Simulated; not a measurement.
# The band structure of PbI₂

A single layer of PbI₂ with a hexagonal cell, 3.7 Å from its lowest to its highest nuclei, with a = 4.662 Å in the plane. The bands below were computed with PBE (a plane-wave cutoff of 420 eV and 6 × 6 × 1 k-points). Dots are the computed points. Zero is the top of the valence band.

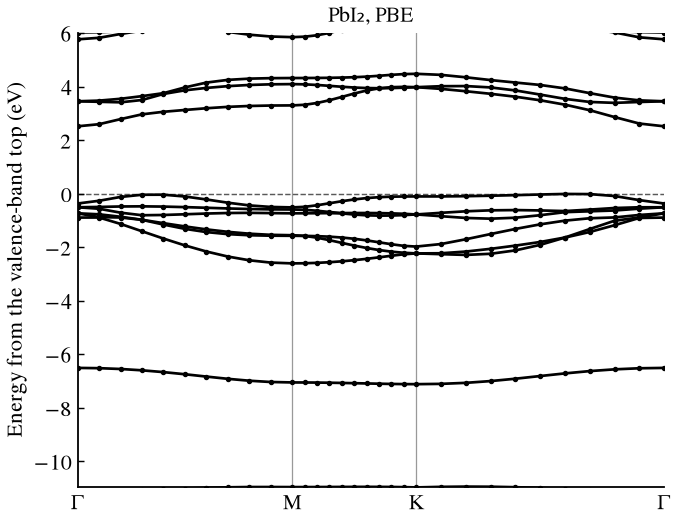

On the lines shown, the highest filled state is between Γ and K (about 40 % of the way from Γ), the lowest empty one at Γ. That makes an indirect gap of 2.53 eV. Vertical transitions start at 2.86 eV, between Γ and M (about 10 % of the way from Γ). The top valence bands (6 of them) reach down to −2.6 eV. A gap of 3.9 eV parts them from the next set. Gaps from PBE tend to fall short of measured ones, often by a third or more. Spin–orbit coupling is left out.

| point | highest filled (eV) | lowest empty (eV) | difference (eV) |
| --- | --- | --- | --- |
| Γ | −0.36 | 2.53 | 2.89 |
| M | −0.50 | 3.31 | 3.81 |
| K | −0.09 | 3.99 | 4.08 |

Measured cost: 8.4 s on 1 × NVIDIA H100 80GB HBM3 (shared by up to 6 runs) with 3 threads of AMD EPYC 7R13 (Zen 3), shared host (SCF and bands, PBE, PbI2, 3 atoms, k-mesh 6×6×1, cutoff 420 eV).
